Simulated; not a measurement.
**Molecular dynamics, with input and output: LiNb16 (part 1 of 5)**

The run: molecular dynamics of LiNb16 (defect cell, 17 atoms in the cell). Method and program: DFT PBE, scalar-relativistic, plane waves, PAW, no spin polarisation.

One setting was made poor on purpose. It belongs to a series of runs on one base structure; here: dynamics from the last frame of the run before.

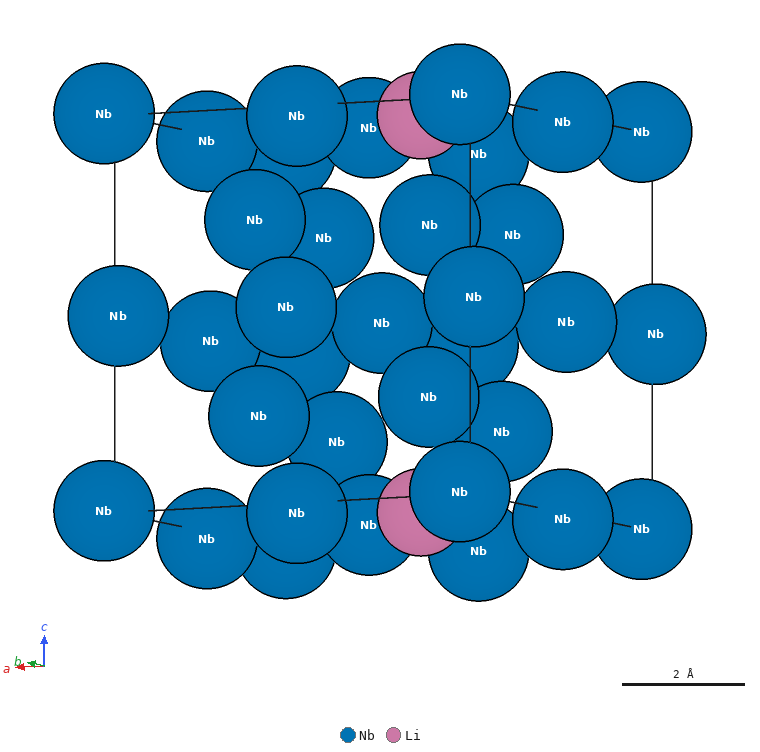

Fig. 1: The starting structure (spheres-only view of the cell of the calculation, seen at an oblique angle).

### The input
```yaml
accuracy: low
crystal:
  lattice:
    - [6.6, 0.0, 0.0]
    - [0.0, 6.6, 0.0]
    - [0.0, 0.0, 6.6]
  atoms:
    - { symbol: Nb, position: [0.03191158, -0.00486727, 0.00693841] }
    - { symbol: Nb, position: [0.49662663, -0.01820137, -0.02398683] }
    - { symbol: Nb, position: [-0.00789072, 0.50654307, -0.01866523] }
    - { symbol: Nb, position: [-0.0093824, -0.0023317, 0.49535441] }
    - { symbol: Nb, position: [0.29326728, 0.25188072, 0.24101587] }
    - { symbol: Nb, position: [0.57104662, 0.43944263, 0.00156719] }
    - { symbol: Nb, position: [0.5146258, 0.00562071, 0.49336133] }
    - { symbol: Nb, position: [0.77915639, 0.20885893, 0.242386] }
    - { symbol: Nb, position: [-0.01000883, 0.49124039, 0.47938417] }
    - { symbol: Nb, position: [0.23131745, 0.77614929, 0.27553562] }
    - { symbol: Nb, position: [0.25375255, 0.26791474, 0.7333565] }
    - { symbol: Nb, position: [0.50153376, 0.50432524, 0.50023594] }
    - { symbol: Nb, position: [0.72264044, 0.74829748, 0.25393197] }
    - { symbol: Nb, position: [0.8007587, 0.24018971, 0.75288001] }
    - { symbol: Nb, position: [0.2458967, 0.74013826, 0.71229823] }
    - { symbol: Nb, position: [0.74181238, 0.73277104, 0.75026176] }
    - { symbol: Li, position: [0.33279296, 0.62025288, 0.00470401] }
basis:
  ecutwfc: 420.0
kpoints:
  mp_grid: { grid: [3, 3, 3] }
hamiltonian:
  xc: pbe
scf:
  occupations: { method: fermi_dirac, width: 0.15 }
  lower_state_search: "off"
  max_iter: 98
md:
  timestep: 3
  n_steps: 200
  ensemble: nve
  temperature: 1260.0
  initial_velocities: maxwell_boltzmann
  seed: 10432
```

Launch command:
```bash
dft run input.yaml --threads 4 --pin off --max-ram 10240MiB --backend cpu --events-out ev --progress --plain --runs-dir out
```

### Log
```
Warning: md: disabling space-group detection — thermal motion breaks the input geometry's symmetry, so no spatial operation reduces the k-mesh or symmetrises the density; time reversal is kept, so that k and −k are solved as one point where they differ and the mesh holds both, and exact exchange and, on two spinor components, a DFT+U term hold to it where the run has them: on two components no moment then forms, and a state that bears one, which a typed moment (crystal.atoms[].spin; refused beside efield: under a hybrid functional) reaches, can lie lower, under hf by electronvolts; crystal.symmetry.detect: false (a key that needs symmetry detection or time reversal refuses this as the deck is read) with time_reversal: false beside it drops time reversal too
band count auto-derived: 130 (N_el = 211.0; filled up to band 106; 127 by the electrons, moments and atoms)
Engine: dft, x86_64-unknown-linux-gnu
Pseudopotentials: kind: paw
Pseudopotential: Nb, paw, valence charge 13, recommended cutoff 420 eV (normal), Nb.paw
Pseudopotential: Li, paw, valence charge 3, recommended cutoff 420 eV (normal), Li.paw
Functional definition: PBE
  parameter kappa = 0.804
  parameter beta = 0.06672455060314922
  exchange = pbe_x(kappa = kappa, mu = beta*pi^2/3)
  correlation = pbe_c(beta = beta)
Crystal: 17 atoms, lattice volume = 287.496 Å³
Basis set: ecut = 420 eV, 5575 PW (Γ), exchange–correlation on 90×90×90 points (8 copies of the dense FFT grid, shifted against one another)
Bands: 130, of which v1, the nominal top of the filled ones, is band 106 counted from 1 (105 counted from 0)
Symmetry: 1 space group operations
k-points: 14 of 27 (time reversal used)
Non-local potential: Nb, projectors of the file, l = 0: 3, l = 1: 2, l = 2: 2, l = 3: 1
Non-local potential: Li, projectors of the file, l = 0: 3, l = 1: 2, l = 2: 1
PAW form: soft (Blöchl's): semilocal exchange-correlation on the pseudo side does not see the compensation charge
PAW one-centre angular grid: Nb, 590 points (default); XC on 64 Gauss nodes
PAW one-centre angular grid: Li, 110 points (default); XC on 64 Gauss nodes
Initial density: superposition of atomic densities (neutral atoms: chi_scale 0, normalization atom), corrected by the library's trained network
Initial wavefunctions: pseudopotential atomic-orbital guess
Functional: x = pbe(κ = 0.804, μ = 0.2195149727645171), c = pbe(β = 0.06672455060314922)
SCF iter   1: F=—  HF=-73036.138515 eV  |F-HF|=—  |Δ(HF+E_count)|=         —  Δρ=5.50e-3  dr2=2.44e-1  ethr=1.77e-3  ⟨swp⟩=5.1  Hψ=7116  notcnv=0
preconditioner: auto → Kerker (q_TF=auto, 2.591 Å⁻¹)  [metal: Δε(μ)=0.004 eV  Ē_g=3.766 eV  σ=0.150 eV  W_gap=0.01  n_scr=80 (ndim 8)  ℏωp=19.7 eV  f_vac=0.000  D(μ)=17.88/eV (n_scr^D=178)]
SCF iter   2: F=—  HF=-73036.116756 eV  |F-HF|=—  |Δ(HF+E_count)|=   2.18e-2  Δρ=2.91e-3  dr2=6.47e-2  ethr=1.16e-4  ⟨swp⟩=1.0  Hψ=2100  notcnv=0
SCF iter   3: F=—  HF=-73036.109410 eV  |F-HF|=—  |Δ(HF+E_count)|=   7.35e-3  Δρ=4.70e-4  dr2=1.12e-3  ethr=3.07e-5  ⟨swp⟩=1.8  Hψ=2136  notcnv=0
SCF iter   4: F=—  HF=-73036.109168 eV  |F-HF|=—  |Δ(HF+E_count)|=   2.42e-4  Δρ=9.50e-5  dr2=4.20e-5  ethr=5.30e-7  ⟨swp⟩=2.0  Hψ=2468  notcnv=0
SCF iter   5: F=—  HF=-73036.109185 eV  |F-HF|=—  |Δ(HF+E_count)|=   1.76e-5  Δρ=2.46e-5  dr2=1.84e-6  ethr=1.99e-8  ⟨swp⟩=2.0  Hψ=3170  notcnv=0
SCF iter   6: F=—  HF=-73036.108885 eV  |F-HF|=—  |Δ(HF+E_count)|=   3.01e-4  Δρ=4.82e-6  dr2=7.71e-8  ethr=8.70e-10  ⟨swp⟩=2.0  Hψ=3129  notcnv=0
SCF iter   7: F=-73036.108885 eV  HF=-73036.108885 eV  |F-HF|=2.76e-10  |Δ(HF+E_count)|=   6.62e-9  Δρ=8.07e-7  dr2=1.50e-9  ethr=8.06e-12  ⟨swp⟩=4.0  Hψ=5467  notcnv=0
SCF 1 converged in 7 iterations: F = -73036.108885 eV  dr2 = 1.50e-9
  greatest PAW one-centre occupation: 1.001 electrons in one spin orbital (limit 2), on the Li atom at site 16 (counted from 0), in its partial waves of l = 0
md step     0: t =     0.00 fs  T =  1260.0 K  F+E_penalty+E_count = -73036.10888464 eV  E_kin = 2.605882 eV  conserved = -73033.50300306 eV  (7 SCF iters)
Initial density: handed on by an earlier stage of this run
Initial wavefunctions: those handed on with the density
iter 1 solved again at ethr=1.25e-4 eV; its pass at ethr=3.10e-3 eV (dr2=2.63e-1 eV) is discarded
SCF iter   1: F=—  HF=-73036.131918 eV  |F-HF|=—  |Δ(HF+E_count)|=         —  Δρ=4.75e-3  dr2=2.68e-1  ethr=1.25e-4  ⟨swp⟩=1.0  Hψ=8276  notcnv=0
preconditioner: auto → Kerker (q_TF=auto, 2.591 Å⁻¹)  [metal: Δε(μ)=0.036 eV  Ē_g=3.772 eV  σ=0.150 eV  W_gap=0.06  n_scr=80 (ndim 8)  ℏωp=19.7 eV  f_vac=0.000  D(μ)=18.08/eV (n_scr^D=178)]
SCF iter   2: F=—  HF=-73036.115071 eV  |F-HF|=—  |Δ(HF+E_count)|=   1.68e-2  Δρ=2.43e-3  dr2=6.71e-2  ethr=1.25e-4  ⟨swp⟩=1.0  Hψ=1820  notcnv=0
SCF iter   3: F=—  HF=-73036.109137 eV  |F-HF|=—  |Δ(HF+E_count)|=   5.93e-3  Δρ=3.65e-4  dr2=4.56e-4  ethr=3.18e-5  ⟨swp⟩=1.4  Hψ=1857  notcnv=0
SCF iter   4: F=—  HF=-73036.109145 eV  |F-HF|=—  |Δ(HF+E_count)|=   7.86e-6  Δρ=5.93e-5  dr2=8.43e-6  ethr=2.16e-7  ⟨swp⟩=2.0  Hψ=2457  notcnv=0
SCF iter   5: F=—  HF=-73036.108846 eV  |F-HF|=—  |Δ(HF+E_count)|=   2.98e-4  Δρ=1.18e-5  dr2=4.14e-7  ethr=4.00e-9  ⟨swp⟩=2.9  Hψ=3081  notcnv=0
SCF iter   6: F=—  HF=-73036.108846 eV  |F-HF|=—  |Δ(HF+E_count)|=   3.74e-8  Δρ=2.43e-6  dr2=1.83e-8  ethr=1.96e-10  ⟨swp⟩=2.3  Hψ=2668  notcnv=0
SCF iter   7: F=-73036.108846 eV  HF=-73036.108846 eV  |F-HF|=1.02e-10  |Δ(HF+E_count)|=  5.82e-10  Δρ=5.38e-7  dr2=6.89e-10  ethr=8.06e-12  ⟨swp⟩=3.0  Hψ=4909  notcnv=0
SCF 2 converged in 7 iterations: F = -73036.108846 eV  dr2 = 6.89e-10
md step     1: t =     3.00 fs  T =  1260.1 K  F+E_penalty+E_count = -73036.10884616 eV  E_kin = 2.606095 eV  conserved = -73033.50275157 eV  (7 SCF iters)
[... from here on the SCF iterations and repeated set-up lines of each step are left out, up to the last step ...]
SCF 3 converged in 7 iterations: F = -73036.064162 eV  dr2 = 6.49e-10
md step     2: t =     6.00 fs  T =  1238.8 K  F+E_penalty+E_count = -73036.06416229 eV  E_kin = 2.562010 eV  conserved = -73033.50215188 eV  (7 SCF iters)
md step     3: t =     9.00 fs  T =  1200.5 K  F+E_penalty+E_count = -73035.98418383 eV  E_kin = 2.482928 eV  conserved = -73033.50125615 eV  (6 SCF iters)
md step     4: t =    12.00 fs  T =  1152.5 K  F+E_penalty+E_count = -73035.88359908 eV  E_kin = 2.383599 eV  conserved = -73033.50000013 eV  (6 SCF iters)
md step     5: t =    15.00 fs  T =  1104.3 K  F+E_penalty+E_count = -73035.78253714 eV  E_kin = 2.283871 eV  conserved = -73033.49866605 eV  (5 SCF iters)
md step     6: t =    18.00 fs  T =  1065.5 K  F+E_penalty+E_count = -73035.70164008 eV  E_kin = 2.203688 eV  conserved = -73033.49795214 eV  (4 SCF iters)
md step     7: t =    21.00 fs  T =  1041.2 K  F+E_penalty+E_count = -73035.65171998 eV  E_kin = 2.153386 eV  conserved = -73033.49833354 eV  (4 SCF iters)
md step     8: t =    24.00 fs  T =  1028.7 K  F+E_penalty+E_count = -73035.62699807 eV  E_kin = 2.127503 eV  conserved = -73033.49949495 eV  (4 SCF iters)
md step     9: t =    27.00 fs  T =  1019.8 K  F+E_penalty+E_count = -73035.60966449 eV  E_kin = 2.109033 eV  conserved = -73033.50063151 eV  (4 SCF iters)
md step    10: t =    30.00 fs  T =  1006.0 K  F+E_penalty+E_count = -73035.58173361 eV  E_kin = 2.080594 eV  conserved = -73033.50113914 eV  (6 SCF iters)
md step    11: t =    33.00 fs  T =   983.3 K  F+E_penalty+E_count = -73035.53446634 eV  E_kin = 2.033579 eV  conserved = -73033.50088696 eV  (4 SCF iters)
md step    12: t =    36.00 fs  T =   952.9 K  F+E_penalty+E_count = -73035.47085235 eV  E_kin = 1.970772 eV  conserved = -73033.50008058 eV  (4 SCF iters)
md step    13: t =    39.00 fs  T =   920.5 K  F+E_penalty+E_count = -73035.40270287 eV  E_kin = 1.903643 eV  conserved = -73033.49905977 eV  (4 SCF iters)
md step    14: t =    42.00 fs  T =   893.2 K  F+E_penalty+E_count = -73035.34544218 eV  E_kin = 1.847277 eV  conserved = -73033.49816560 eV  (4 SCF iters)
md step    15: t =    45.00 fs  T =   877.6 K  F+E_penalty+E_count = -73035.31277890 eV  E_kin = 1.815118 eV  conserved = -73033.49766070 eV  (4 SCF iters)
md step    16: t =    48.00 fs  T =   877.5 K  F+E_penalty+E_count = -73035.31251372 eV  E_kin = 1.814829 eV  conserved = -73033.49768497 eV  (3 SCF iters)
md step    17: t =    51.00 fs  T =   892.6 K  F+E_penalty+E_count = -73035.34424552 eV  E_kin = 1.846010 eV  conserved = -73033.49823567 eV  (4 SCF iters)
md step    18: t =    54.00 fs  T =   918.8 K  F+E_penalty+E_count = -73035.39935443 eV  E_kin = 1.900185 eV  conserved = -73033.49916967 eV  (3 SCF iters)
md step    19: t =    57.00 fs  T =   949.1 K  F+E_penalty+E_count = -73035.46319854 eV  E_kin = 1.962955 eV  conserved = -73033.50024320 eV  (4 SCF iters)
md step    20: t =    60.00 fs  T =   975.6 K  F+E_penalty+E_count = -73035.51893642 eV  E_kin = 2.017761 eV  conserved = -73033.50117588 eV  (6 SCF iters)
md step    21: t =    63.00 fs  T =   991.3 K  F+E_penalty+E_count = -73035.55198174 eV  E_kin = 2.050266 eV  conserved = -73033.50171572 eV  (4 SCF iters)
md step    22: t =    66.00 fs  T =   992.3 K  F+E_penalty+E_count = -73035.55399203 eV  E_kin = 2.052292 eV  conserved = -73033.50170031 eV  (4 SCF iters)
md step    23: t =    69.00 fs  T =   978.8 K  F+E_penalty+E_count = -73035.52539745 eV  E_kin = 2.024284 eV  conserved = -73033.50111381 eV  (4 SCF iters)
md step    24: t =    72.00 fs  T =   955.2 K  F+E_penalty+E_count = -73035.47556675 eV  E_kin = 1.975440 eV  conserved = -73033.50012675 eV  (3 SCF iters)
md step    25: t =    75.00 fs  T =   928.8 K  F+E_penalty+E_count = -73035.42004677 eV  E_kin = 1.920972 eV  conserved = -73033.49907450 eV  (3 SCF iters)
md step    26: t =    78.00 fs  T =   907.6 K  F+E_penalty+E_count = -73035.37532588 eV  E_kin = 1.876996 eV  conserved = -73033.49832998 eV  (4 SCF iters)
md step    27: t =    81.00 fs  T =   896.9 K  F+E_penalty+E_count = -73035.35310771 eV  E_kin = 1.854987 eV  conserved = -73033.49812033 eV  (4 SCF iters)
md step    28: t =    84.00 fs  T =   898.6 K  F+E_penalty+E_count = -73035.35682236 eV  E_kin = 1.858400 eV  conserved = -73033.49842206 eV  (4 SCF iters)
md step    29: t =    87.00 fs  T =   910.4 K  F+E_penalty+E_count = -73035.38188071 eV  E_kin = 1.882861 eV  conserved = -73033.49901947 eV  (4 SCF iters)
md step    30: t =    90.00 fs  T =   928.0 K  F+E_penalty+E_count = -73035.41889434 eV  E_kin = 1.919251 eV  conserved = -73033.49964376 eV  (6 SCF iters)
md step    31: t =    93.00 fs  T =   946.6 K  F+E_penalty+E_count = -73035.45787172 eV  E_kin = 1.957796 eV  conserved = -73033.50007567 eV  (4 SCF iters)
md step    32: t =    96.00 fs  T =   962.9 K  F+E_penalty+E_count = -73035.49168321 eV  E_kin = 1.991470 eV  conserved = -73033.50021357 eV  (4 SCF iters)
md step    33: t =    99.00 fs  T =   975.6 K  F+E_penalty+E_count = -73035.51774524 eV  E_kin = 2.017643 eV  conserved = -73033.50010272 eV  (4 SCF iters)
md step    34: t =   102.00 fs  T =   985.2 K  F+E_penalty+E_count = -73035.53747479 eV  E_kin = 2.037578 eV  conserved = -73033.49989665 eV  (4 SCF iters)
md step    35: t =   105.00 fs  T =   993.3 K  F+E_penalty+E_count = -73035.55404347 eV  E_kin = 2.054303 eV  conserved = -73033.49974034 eV  (4 SCF iters)
md step    36: t =   108.00 fs  T =  1001.2 K  F+E_penalty+E_count = -73035.57026315 eV  E_kin = 2.070631 eV  conserved = -73033.49963177 eV  (4 SCF iters)
md step    37: t =   111.00 fs  T =  1010.1 K  F+E_penalty+E_count = -73035.58853178 eV  E_kin = 2.089088 eV  conserved = -73033.49944358 eV  (4 SCF iters)
md step    38: t =   114.00 fs  T =  1021.8 K  F+E_penalty+E_count = -73035.61242045 eV  E_kin = 2.113289 eV  conserved = -73033.49913182 eV  (4 SCF iters)
md step    39: t =   117.00 fs  T =  1038.7 K  F+E_penalty+E_count = -73035.64704729 eV  E_kin = 2.148173 eV  conserved = -73033.49887413 eV  (4 SCF iters)
md step    40: t =   120.00 fs  T =  1062.5 K  F+E_penalty+E_count = -73035.69637698 eV  E_kin = 2.197432 eV  conserved = -73033.49894537 eV  (6 SCF iters)
md step    41: t =   123.00 fs  T =  1092.6 K  F+E_penalty+E_count = -73035.75921250 eV  E_kin = 2.259752 eV  conserved = -73033.49946097 eV  (4 SCF iters)
md step    42: t =   126.00 fs  T =  1125.3 K  F+E_penalty+E_count = -73035.82760757 eV  E_kin = 2.327356 eV  conserved = -73033.50025159 eV  (4 SCF iters)
md step    43: t =   129.00 fs  T =  1154.9 K  F+E_penalty+E_count = -73035.88948976 eV  E_kin = 2.388507 eV  conserved = -73033.50098246 eV  (4 SCF iters)
md step    44: t =   132.00 fs  T =  1176.1 K  F+E_penalty+E_count = -73035.93376040 eV  E_kin = 2.432378 eV  conserved = -73033.50138256 eV  (4 SCF iters)
md step    45: t =   135.00 fs  T =  1186.1 K  F+E_penalty+E_count = -73035.95447524 eV  E_kin = 2.453075 eV  conserved = -73033.50140073 eV  (4 SCF iters)
md step    46: t =   138.00 fs  T =  1184.9 K  F+E_penalty+E_count = -73035.95170297 eV  E_kin = 2.450503 eV  conserved = -73033.50120036 eV  (4 SCF iters)
md step    47: t =   141.00 fs  T =  1174.1 K  F+E_penalty+E_count = -73035.92916941 eV  E_kin = 2.428181 eV  conserved = -73033.50098848 eV  (4 SCF iters)
md step    48: t =   144.00 fs  T =  1155.8 K  F+E_penalty+E_count = -73035.89115665 eV  E_kin = 2.390338 eV  conserved = -73033.50081905 eV  (4 SCF iters)
md step    49: t =   147.00 fs  T =  1131.8 K  F+E_penalty+E_count = -73035.84141850 eV  E_kin = 2.340841 eV  conserved = -73033.50057786 eV  (4 SCF iters)
md step    50: t =   150.00 fs  T =  1104.5 K  F+E_penalty+E_count = -73035.78439258 eV  E_kin = 2.284215 eV  conserved = -73033.50017780 eV  (6 SCF iters)
md step    51: t =   153.00 fs  T =  1076.5 K  F+E_penalty+E_count = -73035.72613035 eV  E_kin = 2.226391 eV  conserved = -73033.49973947 eV  (4 SCF iters)
md step    52: t =   156.00 fs  T =  1050.7 K  F+E_penalty+E_count = -73035.67252301 eV  E_kin = 2.172989 eV  conserved = -73033.49953426 eV  (4 SCF iters)
md step    53: t =   159.00 fs  T =  1028.0 K  F+E_penalty+E_count = -73035.62569276 eV  E_kin = 2.125992 eV  conserved = -73033.49970083 eV  (4 SCF iters)
md step    54: t =   162.00 fs  T =  1006.9 K  F+E_penalty+E_count = -73035.58244223 eV  E_kin = 2.082425 eV  conserved = -73033.50001745 eV  (4 SCF iters)
md step    55: t =   165.00 fs  T =   985.2 K  F+E_penalty+E_count = -73035.53768506 eV  E_kin = 2.037640 eV  conserved = -73033.50004468 eV  (4 SCF iters)
md step    56: t =   168.00 fs  T =   962.7 K  F+E_penalty+E_count = -73035.49063181 eV  E_kin = 1.991051 eV  conserved = -73033.49958036 eV  (4 SCF iters)
md step    57: t =   171.00 fs  T =   942.1 K  F+E_penalty+E_count = -73035.44736161 eV  E_kin = 1.948400 eV  conserved = -73033.49896164 eV  (4 SCF iters)
md step    58: t =   174.00 fs  T =   927.0 K  F+E_penalty+E_count = -73035.41586174 eV  E_kin = 1.917094 eV  conserved = -73033.49876735 eV  (4 SCF iters)
md step    59: t =   177.00 fs  T =   918.1 K  F+E_penalty+E_count = -73035.39800754 eV  E_kin = 1.898866 eV  conserved = -73033.49914169 eV  (4 SCF iters)
md step    60: t =   180.00 fs  T =   913.0 K  F+E_penalty+E_count = -73035.38776060 eV  E_kin = 1.888154 eV  conserved = -73033.49960619 eV  (6 SCF iters)
md step    61: t =   183.00 fs  T =   908.3 K  F+E_penalty+E_count = -73035.37805381 eV  E_kin = 1.878454 eV  conserved = -73033.49959976 eV  (4 SCF iters)
md step    62: t =   186.00 fs  T =   904.1 K  F+E_penalty+E_count = -73035.36887418 eV  E_kin = 1.869830 eV  conserved = -73033.49904430 eV  (4 SCF iters)
md step    63: t =   189.00 fs  T =   904.2 K  F+E_penalty+E_count = -73035.36837462 eV  E_kin = 1.869969 eV  conserved = -73033.49840593 eV  (4 SCF iters)
md step    64: t =   192.00 fs  T =   912.7 K  F+E_penalty+E_count = -73035.38596491 eV  E_kin = 1.887690 eV  conserved = -73033.49827485 eV  (4 SCF iters)
md step    65: t =   195.00 fs  T =   930.6 K  F+E_penalty+E_count = -73035.42354586 eV  E_kin = 1.924710 eV  conserved = -73033.49883562 eV  (4 SCF iters)
```

Cost: the PBE dynamics run behind this (17 atoms in its input) took 24 min on 4 threads of Intel Xeon Platinum 8488C (Sapphire Rapids), with a peak memory of 1.5 GiB. The host was shared, so the time is rough. The program was a development build.
